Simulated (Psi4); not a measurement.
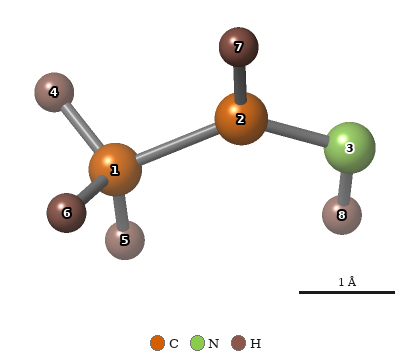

The input geometry (ball-and-stick view, seen at a tilt; atoms are numbered from 1 in the order of the input).

Single-point calculation of C₂H₅N (charge +1)

C₂H₅N, charge +1, multiplicity 2, computed with wB97X-V/6-311+G**, UKS (Psi4 1.11).

The geometry is that of the parent species in another charge or spin state. The geometry comes from this level: PBE0-D4/def2-TZVP.

## The input (job.py)
```python
import psi4

psi4.set_memory(1600000000)
psi4.set_num_threads(1)
psi4.set_output_file('output.dat', False)

mol = psi4.geometry("""
1 2
C     -0.471200     0.591900    -0.316000
C      0.663100    -0.171000     0.284300
N      0.697800    -1.395000     0.593600
H     -0.168400     1.032800    -1.270700
H     -1.342300    -0.045400    -0.480200
H     -0.756700     1.422800     0.336400
H      1.571900     0.409700     0.476500
H     -0.194200    -1.845700     0.376100
symmetry c1
""")

psi4.set_options({
    'reference': 'uks',
    'puream': True,
    'e_convergence': 1e-09,
    'd_convergence': 1e-08,
    'scf_type': 'pk',
    'dft_radial_points': 99,
    'dft_spherical_points': 590,
    'maxiter': 100,
})

e_tot = psi4.energy('wb97x-v/6-311+G**')
print(f'wb97x-v/6-311+G** energy: {e_tot:.10f} Eh')
```

Launched with:
```bash
python job.py
```

## What the program printed
```
Psi4 1.11 release

   => Loading Basis Set <=

    Name: 6-311+G**
    Role: ORBITAL
    Keyword: BASIS

         ---------------------------------------------------------
                                   SCF
                              UKS Reference
                        1 Threads,   1525 MiB Core
         ---------------------------------------------------------

  ==> Geometry <==

    Molecular point group: c1
    Full point group: C1

    Geometry (in Angstrom), charge = 1, multiplicity = 2:

       Center              X                  Y                   Z               Mass
    ------------   -----------------  -----------------  -----------------  -----------------
         C           -0.730886617455     0.905584369097    -0.487123408799    12.000000000000
         C            0.403413382545     0.142684369097     0.113176591201    12.000000000000
         N            0.438113382545    -1.081315630903     0.422476591201    14.003074004430
         H           -0.428086617455     1.346484369097    -1.441823408799     1.007825032230
         H           -1.601986617455     0.268284369097    -0.651323408799     1.007825032230
         H           -1.016386617455     1.736484369097     0.165276591201     1.007825032230
         H            1.312213382545     0.723384369097     0.305376591201     1.007825032230
         H           -0.453886617455    -1.532015630903     0.204976591201     1.007825032230

  Running in c1 symmetry.

  Rotational constants: A =      1.69642  B =      0.33120  C =      0.29200 [cm^-1]
  Rotational constants: A =  50857.35754  B =   9929.14027  C =   8754.08084 [MHz]
  Nuclear repulsion =   71.159683989324563

  Charge       = 1
  Multiplicity = 2
  Electrons    = 23
  Nalpha       = 12
  Nbeta        = 11

  ==> Algorithm <==

  SCF Algorithm Type is PK.
  DIIS enabled.
  MOM disabled.
  Fractional occupation disabled.
  Guess Type is SAD.
  Energy threshold   = 1.00e-09
  Density threshold  = 1.00e-08
  Integral threshold = 1.00e-12

  ==> Primary Basis <==

  Basis Set: 6-311+G**
    Blend: 6-311+G**
    Number of shells: 50
    Number of basis functions: 96
    Number of Cartesian functions: 99
    Spherical Harmonics?: true
    Max angular momentum: 2

  ==> DFT Potential <==

   => LibXC <=

    Version 7.1.2

   => Composite Functional: WB97X-V <=

    wB97X-V Hyb-GGA Exchange-Correlation Functional

    Deriv               =              1
    GGA                 =           TRUE
    Meta                =          FALSE

    Exchange Hybrid     =           TRUE
    MP2 Hybrid          =          FALSE

   => Exchange-Correlation Functionals <=

    1.0000   wB97X-V range-separated functional

   => Exact (HF) Exchange <=

    0.8330            HF,LR [omega = 0.3000]
    0.1670               HF

   => LibXC Density Thresholds  <==

    XC_HYB_GGA_XC_WB97X_V:  1.00E-14

   => VV10 Non-Local Parameters <=

    VV10 B              =     6.0000E+00
    VV10 C              =     1.0000E-02

   => Molecular Quadrature <=

    Radial Scheme          =       TREUTLER
    Pruning Scheme         =           NONE
    Nuclear Scheme         =       TREUTLER

    Blocking Scheme        =         OCTREE
    BS radius alpha        =              1
    Pruning alpha          =              1
    Radial Points          =             99
    Spherical Points       =            590
    Total Points           =         446933
    Total Blocks           =           3181
    Max Points             =            256
    Max Functions          =             96
    Weights Tolerance      =       1.00E-15

  ==> Integral Setup <==

  Using in-core PK algorithm.
   Calculation information:
      Number of atoms:                   8
      Number of AO shells:              50
      Number of primitives:             87
      Number of atomic orbitals:        99
      Number of basis functions:        96

      Integral cutoff                 1.00e-12
      Number of threads:                 1

  Performing in-core PK
  Using 32524488 doubles for integral storage.
  We computed 795123 shell quartets total.
  Whereas there are 813450 unique shell quartets.

  Computing range-separated integrals for PK
  We computed 795123 wK shell quartets total.
  Whereas there are 813450 wK unique shell quartets.

  ==> DiskJK: Disk-Based J/K Matrices <==

    J tasked:                  Yes
    K tasked:                  Yes
    wK tasked:                 Yes
    Omega:               3.000E-01
    Memory [MiB]:              648
    Schwarz Cutoff:          1E-12

  Cached 33.4% of DFT collocation blocks in 0.364 [GiB].

  Minimum eigenvalue in the overlap matrix is 1.1545918729E-04.
  Reciprocal condition number of the overlap matrix is 1.3472310555E-05.
    Using symmetric orthogonalization.

  ==> Pre-Iterations <==

  SCF Guess: Superposition of Atomic Densities via on-the-fly atomic UHF (no occupation information).

   -------------------------
    Irrep   Nso     Nmo
   -------------------------
     A         96      96
   -------------------------
    Total      96      96
   -------------------------

  ==> Iterations <==

                        Total Energy        Delta E     RMS |[F,P]|

   @UKS iter SAD:  -133.23604709407704   -1.33236e+02   0.00000e+00
   @UKS iter   1:  -133.48423681668984   -2.48190e-01   4.22544e-03 DIIS/ADIIS
   @UKS iter   2:  -133.54624992606901   -6.20131e-02   2.37393e-03 DIIS/ADIIS
   @UKS iter   3:  -133.57018536819967   -2.39354e-02   3.85521e-04 DIIS/ADIIS
   @UKS iter   4:  -133.57179090999827   -1.60554e-03   2.58177e-04 DIIS/ADIIS
   @UKS iter   5:  -133.57233694613444   -5.46036e-04   1.09754e-04 DIIS/ADIIS
   @UKS iter   6:  -133.57268486168044   -3.47916e-04   7.00452e-05 DIIS
   @UKS iter   7:  -133.57285877528886   -1.73914e-04   2.46023e-05 DIIS
   @UKS iter   8:  -133.57288055865925   -2.17834e-05   8.12225e-06 DIIS
   @UKS iter   9:  -133.57288235734447   -1.79869e-06   3.60697e-06 DIIS
   @UKS iter  10:  -133.57288279596276   -4.38618e-07   1.80288e-06 DIIS
   @UKS iter  11:  -133.57288293284972   -1.36887e-07   7.67944e-07 DIIS
   @UKS iter  12:  -133.57288295819825   -2.53485e-08   1.99955e-07 DIIS
   @UKS iter  13:  -133.57288295923763   -1.03938e-09   5.56887e-08 DIIS
   @UKS iter  14:  -133.57288295929138   -5.37455e-11   1.60856e-08 DIIS
   @UKS iter  15:  -133.57288295929482   -3.43903e-12   8.44127e-09 DIIS
  Energy and wave function converged.

  ==> Post-Iterations <==

   Electrons on quadrature grid:
      Nalpha   =   12.0000000658 ; deviation = 6.576e-08
      Nbeta    =   11.0000000818 ; deviation = 8.176e-08
      Ntotal   =   23.0000001475 ; deviation = 1.475e-07

   @Spin Contamination Metric:   9.458328143E-03
   @S^2 Expected:                7.500000000E-01
   @S^2 Observed:                7.594583281E-01
   @S   Expected:                5.000000000E-01
   @S   Observed:                5.000000000E-01

    Orbital Energies [Eh]
    ---------------------

    Alpha Occupied:

       1A    -14.774281     2A    -10.624765     3A    -10.522503
       4A     -1.379266     5A     -1.134190     6A     -1.014414
       7A     -0.874894     8A     -0.870266     9A     -0.797587
      10A     -0.741593    11A     -0.723607    12A     -0.718845

    Alpha Virtual:

      13A     -0.202190    14A     -0.107028    15A     -0.085051
      16A     -0.065287    17A     -0.054396    18A     -0.032189
      19A     -0.019629    20A     -0.009815    21A     -0.009171
      22A      0.014429    23A      0.022107    24A      0.039552
      25A      0.056021    26A      0.077699    27A      0.090206
      28A      0.100678    29A      0.109247    30A      0.140336
      31A      0.166042    32A      0.240003    33A      0.310124
      34A      0.314602    35A      0.339718    36A      0.388298
      37A      0.411007    38A      0.414102    39A      0.472571
      40A      0.477689    41A      0.493444    42A      0.524337
      43A      0.569055    44A      0.639098    45A      0.669312
      46A      0.677255    47A      0.726545    48A      0.767819
      49A      0.818616    50A      0.986811    51A      0.994783
      52A      1.092495    53A      1.123778    54A      1.223914
      55A      1.309889    56A      1.340020    57A      1.366426
      58A      1.395075    59A      1.435537    60A      1.487715
      61A      1.530043    62A      1.596502    63A      1.618685
      64A      1.697288    65A      1.768398    66A      1.844418
      67A      1.953564    68A      1.992405    69A      2.039337
      70A      2.108379    71A      2.154783    72A      2.271596
      73A      2.316931    74A      2.354527    75A      2.381667
      76A      2.420410    77A      2.436502    78A      2.456919
      79A      2.483644    80A      2.531175    81A      2.574031
      82A      2.696831    83A      2.737161    84A      2.775174
      85A      2.934425    86A      3.042437    87A      3.476065
      88A      3.651421    89A      3.703702    90A      3.710806
      91A      3.925940    92A      4.113833    93A      4.669942
      94A     23.744679    95A     23.826576    96A     35.381999

    Beta Occupied:

       1A    -14.758186     2A    -10.625217     3A    -10.520645
       4A     -1.349839     5A     -1.118059     6A     -0.997456
       7A     -0.858489     8A     -0.807757     9A     -0.791021
      10A     -0.731312    11A     -0.702949

    Beta Virtual:

      12A     -0.376843    13A     -0.193963    14A     -0.104141
      15A     -0.082274    16A     -0.062713    17A     -0.053989
      18A     -0.027187    19A     -0.018747    20A     -0.009829
      21A     -0.006599    22A      0.016485    23A      0.025982
      24A      0.044943    25A      0.058981    26A      0.079754
      27A      0.092694    28A      0.106963    29A      0.114886
      30A      0.142523    31A      0.178001    32A      0.248030
      33A      0.314599    34A      0.317165    35A      0.350857
      36A      0.392420    37A      0.408947    38A      0.427777
      39A      0.479088    40A      0.480511    41A      0.498481
      42A      0.531013    43A      0.572106    44A      0.644764
      45A      0.682874    46A      0.688346    47A      0.748598
      48A      0.770816    49A      0.821504    50A      0.998669
      51A      1.004819    52A      1.100970    53A      1.142211
      54A      1.244431    55A      1.317323    56A      1.339957
      57A      1.375386    58A      1.400569    59A      1.437830
      60A      1.492657    61A      1.534642    62A      1.602491
      63A      1.622292    64A      1.711686    65A      1.771777
      66A      1.862045    67A      1.957827    68A      2.002232
      69A      2.046736    70A      2.121272    71A      2.192447
      72A      2.286253    73A      2.320806    74A      2.362492
      75A      2.388314    76A      2.427187    77A      2.443082
      78A      2.458645    79A      2.491696    80A      2.540929
      81A      2.600142    82A      2.697022    83A      2.741984
      84A      2.798487    85A      2.959186    86A      3.057853
      87A      3.484812    88A      3.661106    89A      3.714636
      90A      3.720281    91A      3.942111    92A      4.166891
      93A      4.688457    94A     23.744417    95A     23.828782
      96A     35.401351

    Final Occupation by Irrep:
              A
    DOCC [    11 ]
    SOCC [     1 ]
    NA   [    12 ]
    NB   [    11 ]

  @UKS Final Energy:  -133.57288295929482

   => Energetics <=

    Nuclear Repulsion Energy =             71.1596839893245630
    One-Electron Energy =                -313.2413654497395896
    Two-Electron Energy =                 121.6708139632930568
    DFT Exchange-Correlation Energy =     -13.2550874138337900
    Empirical Dispersion Energy =           0.0000000000000000
    VV10 Nonlocal Energy =                  0.0930719516609654
    Total Energy =                       -133.5728829592948159

  UHF NO Occupations:
  HONO-2 :   10  A 1.9988512
  HONO-1 :   11  A 1.9968223
  HONO-0 :   12  A 1.0000000
  LUNO+0 :   13  A 0.0031777
  LUNO+1 :   14  A 0.0011488
  LUNO+2 :   15  A 0.0001742
  LUNO+3 :   16  A 0.0001203

Computation Completed

Properties will be evaluated at   0.000000,   0.000000,   0.000000 [a0]

Properties computed using the SCF density matrix

 Multipole Moments:

 ------------------------------------------------------------------------------------
     Multipole            Electronic (a.u.)      Nuclear  (a.u.)        Total (a.u.)
 ------------------------------------------------------------------------------------

 L = 1.  Multiply by 2.5417464519 to convert [e a0] to [Debye]
 Dipole X            :          1.8826173           -2.0525805           -0.1699632
 Dipole Y            :         -2.3232483            2.3867711            0.0635228
 Dipole Z            :          1.2524282           -1.3301061           -0.0776778
 Magnitude           :                                                    0.1973740

 ------------------------------------------------------------------------------------

	total time  =        121 seconds =       2.02 minutes
```

## Summary

- outcome: converged
- total energy: −133.572883 hartree
- basis functions: 96
- ⟨S²⟩: 0.759
- hardware: 1 thread of Intel Xeon (Granite Rapids), 64 GiB of memory available, shared host
- wall time: 2 min
- peak memory: 0.87 GiB
